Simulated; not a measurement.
## Electronic structure of C$_{2}$H$_{5}$ClO$_{2}$Si (SMILES OC=C(Cl)[SiH2]O) in real space

```xyz
11

O    -1.0681    0.2019    2.5324
C    -0.4808   -0.3186    1.4418
C    -0.0175    0.3327    0.3589
Cl   -0.2138    2.1097    0.3297
Si    0.7893   -0.4672   -1.1108
O    -0.1491   -0.4345   -2.4843
H    -1.1247    1.1698    2.4212
H    -0.3940   -1.3994    1.5058
H     2.0933    0.2090   -1.3455
H     0.9664   -1.8983   -0.7706
H    -0.3357    0.4380   -2.8581
```

Level of theory: RKS B3LYP-D4/6-31G*.

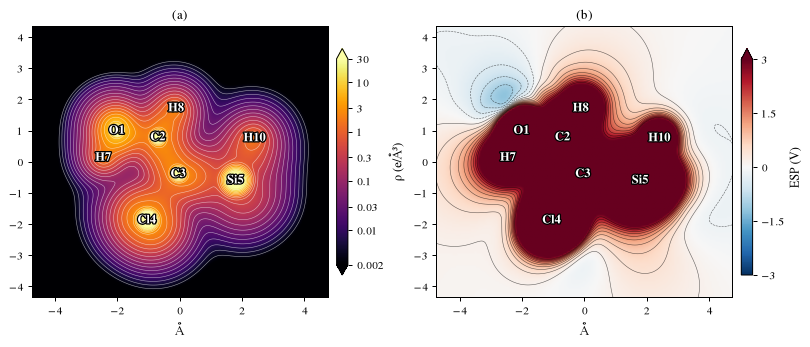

Figure 1. (a) total electron density; (b) electrostatic potential on the plane of atoms O1, C2 and C3.

What do the fields say about this system?

Answer. The section cuts through O, C, Cl, Si and H sites. C–O (1.34 Å): the density is about 2.4 e/Å³ at the midpoint. C–C (1.35 Å): the density is about 2.3 e/Å³ at the midpoint. C–Cl (1.79 Å): ρ is about 1.3 e/Å³ halfway. C–Si (1.86 Å): the density is about 0.98 e/Å³ at the midpoint. O–H (0.98 Å): the density is about 3.6 e/Å³ at the midpoint. In this plane, outside the dense part of the molecule, the potential is most negative (−1.2 V) near O1.

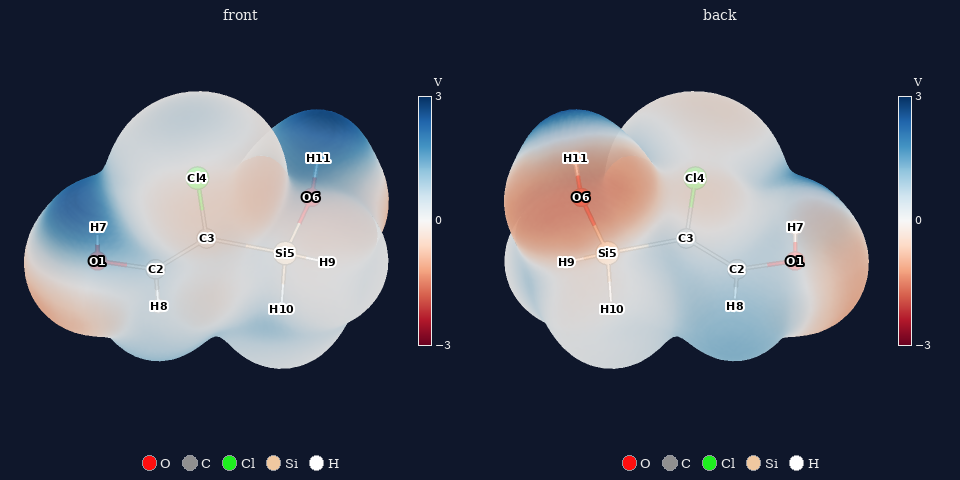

Figure 2. The molecular electrostatic potential painted on the density surface at 0.002 e/bohr³, seen from the front and from behind; the colour scale runs from red (negative) to blue (positive).

Describe the electrostatic potential map.

Answer. The most negative region (about −1.5 V) lies over O6, the most positive (about +2.6 V) over H11. O6 is a likely acceptor of a hydrogen bond.

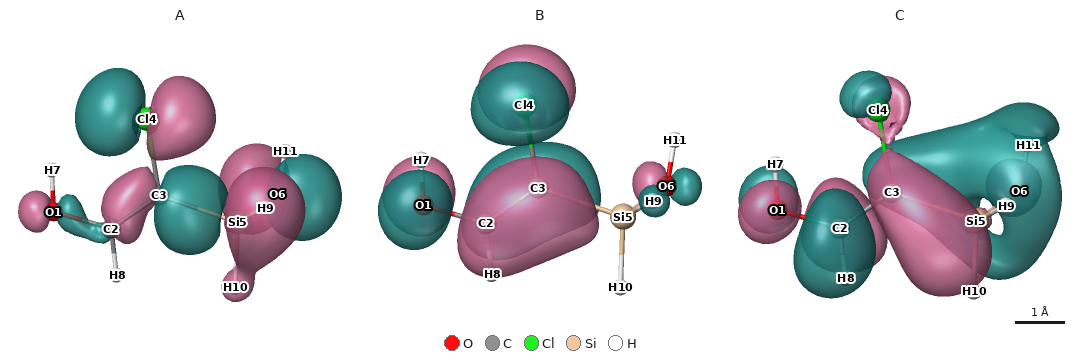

Figure 3. Three frontier orbitals at ±0.08 Å⁻³ᐟ² (teal and pink are the two phases), in no order.

Which picture is the HOMO−1, the HOMO and the LUMO?

Answer. A is the HOMO−1 (−8.29 eV). Its weight (Hirshfeld) is mainly on O6 (about 35 %), Cl4 (about 20 %), C3 (about 15 %), Si5 (about 15 %) and H9 (about 5 %). B is the HOMO (−6.65 eV). By Hirshfeld shares it lies mainly on C3 (about 30 %), C2 (about 20 %), Cl4 (about 20 %) and O1 (about 20 %). C is the LUMO (−0.32 eV). By Hirshfeld shares it lies mainly on C2 (about 30 %), Si5 (about 20 %), C3 (about 20 %), O1 (about 10 %) and O6 (about 5 %).

What is the HOMO–LUMO gap?

Answer. 6.33 eV between the orbital energies.

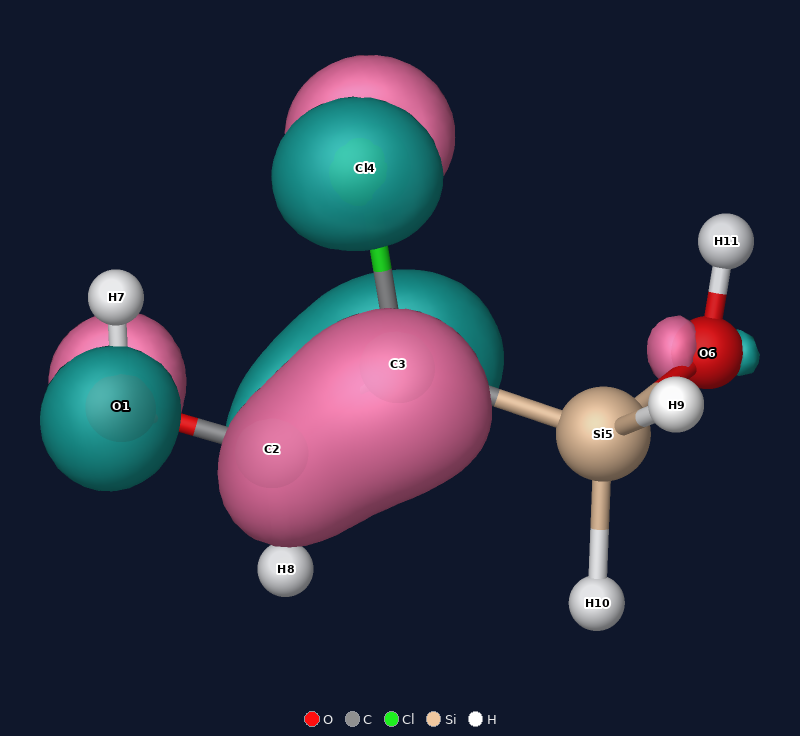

Figure 4. One frontier orbital at ±0.15 Å⁻³ᐟ² (teal and pink are the two phases), seen across its widest extent.

Which orbital is it: HOMO or LUMO?

Answer. The HOMO, at −6.65 eV. It lies mainly on C3 (about 30 %), C2 (about 20 %), Cl4 (about 20 %) and O1 (about 20 %).

The B3LYP-D4/6-31G* relaxation behind this (11 atoms in its input) took 31 s on 2 threads of Intel Xeon 6975P-C (Granite Rapids), with a peak memory of 0.28 GiB. Command: `dft run input.yaml --threads 2 --pin off --max-ram 3072MiB --backend cpu --events-out ev --progress --plain --runs-dir out`. The host was shared with other jobs. The program was a development build.
